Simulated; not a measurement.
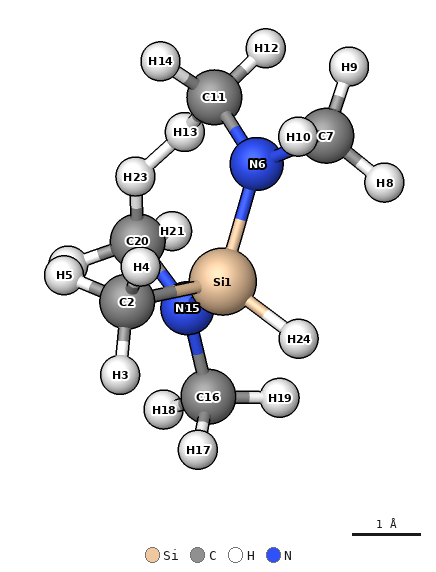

This is the input geometry for a relaxation of C₅H₁₆N₂Si. Style: ball-and-stick. Shown from a free direction.

The run prepares the start of a later molecular dynamics calculation, from a guessed geometry.

These are results of RKS r2SCAN-D4/STO-3G, not measurements.

Input
```yaml
crystal:
  periodic: [false, false, false]
  atoms:
    - { symbol: Si, position_ang: [0.0, 0.0, 0.0] }
    - { symbol: C, position_ang: [0.0, 0.0, 1.87] }
    - { symbol: H, position_ang: [-0.9996, -0.3092, 2.2405] }
    - { symbol: H, position_ang: [0.7676, -0.7111, 2.2405] }
    - { symbol: H, position_ang: [0.232, 1.0203, 2.2405] }
    - { symbol: "N", position_ang: [1.7163, 0.0, -0.6061] }
    - { symbol: C, position_ang: [2.4072, -1.273, -0.8567] }
    - { symbol: H, position_ang: [1.7433, -1.947, -1.4373] }
    - { symbol: H, position_ang: [3.3364, -1.083, -1.4334] }
    - { symbol: H, position_ang: [2.6645, -1.7518, 0.1112] }
    - { symbol: C, position_ang: [2.4114, 1.273, -0.8449] }
    - { symbol: H, position_ang: [3.0382, 1.1875, -1.757] }
    - { symbol: H, position_ang: [1.6647, 2.0824, -0.9844] }
    - { symbol: H, position_ang: [3.0569, 1.5118, 0.0259] }
    - { symbol: "N", position_ang: [-0.8572, 1.4851, -0.6061] }
    - { symbol: C, position_ang: [-2.2719, 1.4087, -0.9981] }
    - { symbol: H, position_ang: [-2.8245, 0.7784, -0.2704] }
    - { symbol: H, position_ang: [-2.7088, 2.429, -1.0098] }
    - { symbol: H, position_ang: [-2.3521, 0.9607, -2.0106] }
    - { symbol: C, position_ang: [-0.1354, 2.762, -0.7039] }
    - { symbol: H, position_ang: [-0.2436, 3.1711, -1.73] }
    - { symbol: H, position_ang: [-0.5567, 3.4827, 0.0276] }
    - { symbol: H, position_ang: [0.9399, 2.5975, -0.4831] }
    - { symbol: H, position_ang: [-0.6877, -1.1914, -0.4862] }
basis:
  gaussian: { orbitals: STO-3G }
hamiltonian:
  xc: r2scan
  dispersion: d4
relax:
  f_tol: 0.02
  max_steps: 40
```

Launched with:
```bash
dft run input.yaml --threads 1 --pin off --max-ram 2048MiB --backend cpu --events-out ev --progress --plain --runs-dir out
```

Q: What does the optimiser find from here?

A: Over 17 geometry steps the energy falls by 50.4 kcal/mol. Largest force component: 2.9 eV/Å at the start, 0.013 eV/Å at the end. The atom that moves furthest after the best rigid fit is H23 (1.92 Å). Largest moves by element: H 1.92 Å, C 0.90 Å, N 0.56 Å, Si 0.23 Å. Among the contacts that change: H13–H23 1.021 → 2.967 Å, Si1–N15 1.819 → 1.773 Å, Si1–N6 1.820 → 1.787 Å, N15–C16 1.470 → 1.497 Å. Among the angles between lasting bonds that change: C16–N15–C20 120.0° → 109.1°, Si1–N15–C16 120.0° → 113.2°, Si1–N6–C7 120.0° → 114.5°. Among other motions, groups turn about Si1–C2 by about 25°.

Final geometry:

```xyz
24

Si   -0.0115    0.1310    0.1941
C     0.5708    0.4683    1.9452
H    -0.2855    0.5980    2.6166
H     1.1694   -0.3683    2.3235
H     1.1870    1.3713    2.0087
N     1.3201    0.0363   -0.9939
C     1.9068   -1.3299   -1.1625
H     1.0984   -2.0571   -1.3456
H     2.5820   -1.3339   -2.0377
H     2.4983   -1.6832   -0.2888
C     2.4307    1.0150   -0.7746
H     3.0990    1.0192   -1.6548
H     2.0134    2.0284   -0.6550
H     3.0590    0.7946    0.1164
N    -1.1990    1.3755   -0.2364
C    -1.7757    1.1924   -1.6060
H    -2.1383    0.1560   -1.7125
H    -2.6326    1.8775   -1.7383
H    -1.0535    1.3914   -2.4267
C    -0.7725    2.7990   -0.0719
H    -0.0415    3.1456   -0.8345
H    -1.6582    3.4562   -0.1480
H    -0.3259    2.9384    0.9262
H    -0.6999   -1.1378    0.0945
```

The end point in the same view:

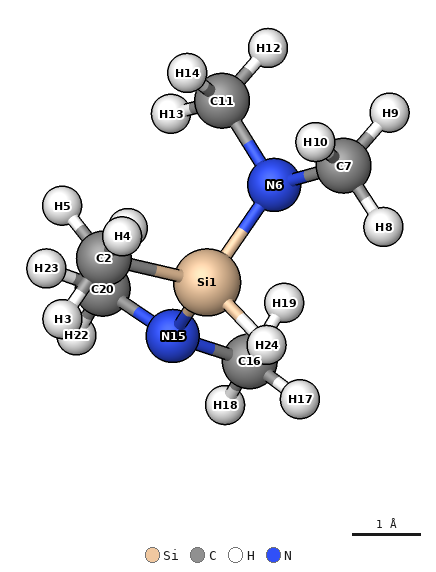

Limits of the set-up: STO-3G is a minimal basis, so the numbers are rough.

Time and hardware: the r2SCAN-D4/STO-3G relaxation behind this (24 atoms in its input) took 4.5 min on one thread of Arm Neoverse V1, with a peak memory of 0.19 GiB. The host was shared, and the program was a development build.
